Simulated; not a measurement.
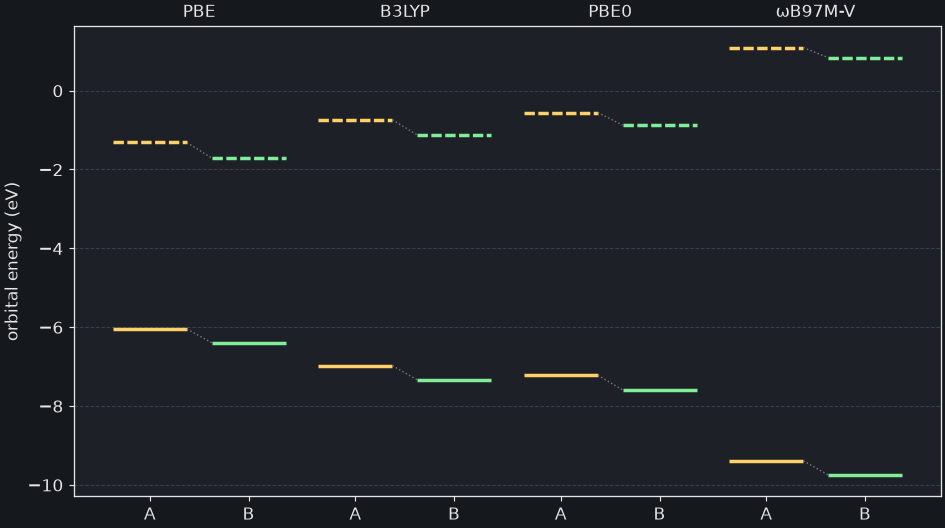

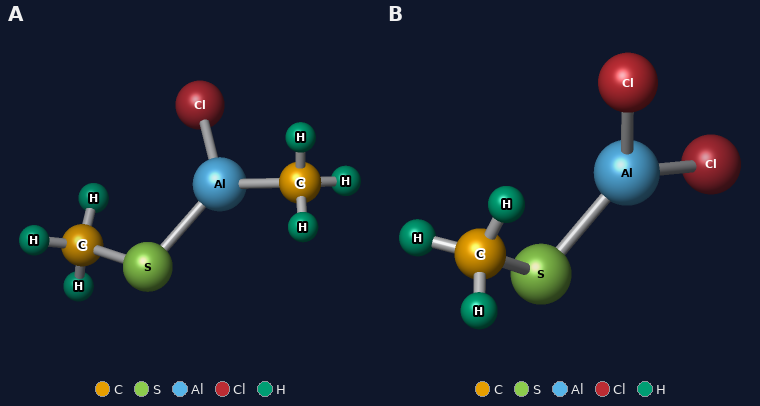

One change: A, C₂H₆AlClS (SMILES C[S][Al]([CH3])[Cl]), becomes B, CH₃AlCl₂S (SMILES C[S][Al]([Cl])[Cl]). CH₃ on Al is replaced by Cl. HOMO (solid) and LUMO (dashed) computed in def2-TZVPP at PBE0-D4/def2-TZVP geometries, both minima by their frequencies, gas phase. Empty levels above zero depend strongly on the basis.

What does the change do to HOMO and LUMO?

Answer. PBE: the HOMO falls by 0.35 eV, the LUMO falls by 0.39 eV, and the separation goes from 4.73 to 4.68 eV. B3LYP: the HOMO falls by 0.36 eV, the LUMO falls by 0.38 eV, and the separation goes from 6.24 to 6.21 eV. PBE0: the HOMO falls by 0.37 eV, the LUMO falls by 0.32 eV, and the separation goes from 6.67 to 6.72 eV. ωB97M-V: the HOMO falls by 0.36 eV, the LUMO falls by 0.25 eV, and the separation goes from 10.48 to 10.59 eV.

Do the functionals agree on the effect?

Answer. They agree on the direction for both levels; the HOMO shift lies between −0.37 and −0.35 eV and the LUMO shift between −0.39 and −0.25 eV, while the separations themselves differ by up to 5.9 eV between functionals.

Note: one conformer of each flexible molecule.
